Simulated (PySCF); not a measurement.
# One shape, several levels: PO2 (SMILES [O]P=O)

Aim: a comparison of 6 runs (U-revPBE/def2-TZVPP, U-wB97X/def2-TZVPP, UCAM-B3LYP/def2-TZVPP, UM06-2X/def2-TZVPP, USVWN5/def2-TZVPP, UCCSD(T)/def2-TZVPP) of PO2. The job is set up through a Python script.

The results are computed with PySCF 2.14.0.

1 further run of the same task is left out (set aside as unsound or not needed). Runs told in other sessions of the task aren't counted.

### 1 The structure to begin with

PO2 has 3 atoms, charge 0, and is taken as a doublet. SMILES: `[O]P=O`. The shape is that of a GFN2-xTB optimisation.

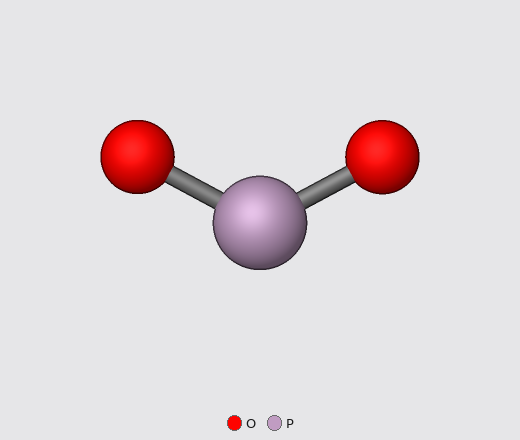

The structure, seen from a chosen angle (oxygen red, phosphorus pink).

### 2 The energy at U-revPBE/def2-TZVPP (run 1)

Input file calc.py:

```python
# phosphorus dioxide
from pyscf import gto, dft

mol = gto.M(
    atom=[
    ('O', (0.331710, 1.226310, 0.317670)),
    ('P', (-0.403940, 0.077030, -0.212130)),
    ('O', (0.072230, -1.303340, -0.105540)),
],
    spin=1,
    basis='def2-tzvpp',
    verbose=3,
    max_memory=1860,
)

mf = dft.UKS(mol, xc='revpbe')
mf.grids.level = 5
mf.conv_tol = 1e-10
mf.kernel()
if not mf.converged:
    mf = mf.newton().run(mf.mo_coeff, mf.mo_occ)

e_final = mf.e_tot
print(f'total energy: {e_final:.8f} hartree')
```

Command:

```sh
$ OMP_NUM_THREADS=1 python calc.py
```

Standard output:

```text
converged SCF energy = -491.769549000363  <S^2> = 0.75315  2S+1 = 2.0031475
total energy: -491.76954900 hartree
```

It took 19 s on 1 thread of Arm Neoverse V2, shared host; peak memory 0.52 GiB.

### 3 A single-point energy at U-wB97X/def2-TZVPP (run 2)

Input file input.py:

```python
from pyscf import gto, dft

molecule = gto.M(
    atom='''
O      0.331710     1.226310     0.317670
P     -0.403940     0.077030    -0.212130
O      0.072230    -1.303340    -0.105540
''',
    basis='def2-tzvpp',
    spin=1,
    max_memory=1860,
    verbose=3,
    charge=0,
)

ks = dft.UKS(molecule, xc='wb97x')
ks.conv_tol = 1e-10
ks.grids.level = 5
ks.kernel()
if not ks.converged:
    ks = ks.newton().run(ks.mo_coeff, ks.mo_occ)

energy = ks.e_tot
print('Final energy', energy)
```

Command:

```sh
$ OMP_NUM_THREADS=1 python input.py
```

Standard output:

```text
converged SCF energy = -491.821872504046  <S^2> = 0.75779355  2S+1 = 2.0077784
Final energy -491.82187250404627
```

Wall time 31 s (1 thread of Arm Neoverse V2, shared host); peak memory 0.53 GiB.

Run 3 isn't shown in full; the table further down has it.

### 4 A single-point energy at UM06-2X/def2-TZVPP (run 4)

Input file input.py:

```python
# phosphorus dioxide
from pyscf import gto, dft

mol = gto.M(
    atom=[
    ('O', (0.331710, 1.226310, 0.317670)),
    ('P', (-0.403940, 0.077030, -0.212130)),
    ('O', (0.072230, -1.303340, -0.105540)),
],
    verbose=3,
    max_memory=1860,
    spin=1,
    basis='def2-tzvpp',
    charge=0,
)

mf = dft.UKS(mol, xc='m06-2x')
mf.conv_tol = 1e-10
mf.grids.level = 5
mf.kernel()
if not mf.converged:
    mf = mf.newton().run(mf.mo_coeff, mf.mo_occ)

etot = mf.e_tot
print('E(%s) = %.9f' % ('M06-2X', etot))
```

Command:

```sh
$ OMP_NUM_THREADS=1 python input.py
```

Standard output:

```text
converged SCF energy = -491.789668531345  <S^2> = 0.75654145  2S+1 = 2.0065308
E(M06-2X) = -491.789668531
```

It took 53 s on 1 thread of Arm Neoverse V2, shared host; peak memory 0.58 GiB.

Run 5 isn't shown in full; the table further down has it.

### 5 The energy at UCCSD(T)/def2-TZVPP (run 6)

Input file run.py:

```python
from pyscf import gto, cc

mol = gto.Mole()
mol.atom = '''
O    0.331710   1.226310   0.317670
P   -0.403940   0.077030  -0.212130
O    0.072230  -1.303340  -0.105540
'''
mol.spin = 1
mol.charge = 0
mol.max_memory = 1860
mol.verbose = 4
mol.basis = 'def2-tzvpp'
mol.build()

myscf = mol.UHF()
myscf.conv_tol = 1e-10
myscf.kernel()
if not myscf.converged:
    myscf = myscf.newton().run(myscf.mo_coeff, myscf.mo_occ)

mycc = cc.CCSD(myscf, frozen=7)
mycc.kernel()
e_t = mycc.ccsd_t()
e_final = mycc.e_tot + e_t
print(f'total energy: {e_final:.8f} hartree')
```

Command:

```sh
$ OMP_NUM_THREADS=1 python run.py
```

Standard output:

```text
PySCF version 2.14.0

[... 127 lines left out ...]
converged SCF energy = -490.530990394153  <S^2> = 0.78112236  2S+1 = 2.0308839
[... 12 lines left out ...]
Init t2, MP2 energy = -0.600748682353276
[... 19 lines left out ...]
UCCSD converged
[... 2 lines left out ...]
total energy: -491.15957024 hartree
```

It took 3.5 min on 1 thread of Arm Neoverse V2, shared host; peak memory 4 GiB.

### 6 All runs side by side

| run | level | integration grid | frozen core orbitals | energy (Eh) | dipole moment (D) of the reference | HOMO energy (eV) | LUMO energy (eV) | wall time |
| --- | --- | --- | --- | --- | --- | --- | --- | --- |
| 1 | U-revPBE/def2-TZVPP | 5 | – | -491.769549 | 1.73 | -7.64 | -6.32 | 19 s |
| 2 | U-wB97X/def2-TZVPP | 5 | – | -491.821873 | 2.08 | -11.72 | -3.41 | 31 s |
| 3 | UCAM-B3LYP/def2-TZVPP | 5 | – | -491.834327 | 2.08 | -10.76 | -4.47 | 29 s |
| 4 | UM06-2X/def2-TZVPP | 5 | – | -491.789669 | 2.17 | -10.58 | -4.74 | 53 s |
| 5 | USVWN5/def2-TZVPP | 5 | – | -489.574372 | 1.80 | -7.80 | -6.82 | 13 s |
| 6 | UCCSD(T)/def2-TZVPP | – | 7 | -491.159570 | 2.60 | -13.31 | -1.39 | 3.5 min |

### 7 Summary of results

| quantity | value |
| --- | --- |
| run 6: total energy | -491.15957 Eh |
| run 6: dipole moment (Hartree–Fock density) | 2.60 D |
| run 6: HOMO energy (Hartree–Fock orbitals) (highest over α and β) | -13.31 eV |
| run 6: LUMO energy (Hartree–Fock orbitals) (lowest over α and β) | -1.39 eV |
| run 6: correlation energy (7 core orbitals frozen) | -628.6 mEh |
| run 6: (T) correction | -30.65 mEh |
| run 6: ⟨S²⟩ of the reference determinant | 0.781 |
| run 6: T1 diagnostic | 0.025 |

What this shows: Over runs 1, 2, 3, 4, 5 the dipole moment (its size) runs from 1.73 D (U-revPBE/def2-TZVPP) to 2.17 D (UM06-2X/def2-TZVPP). Totals of different functionals can't be ranked against each other. All runs together took 5.9 min, the longest 3.5 min.
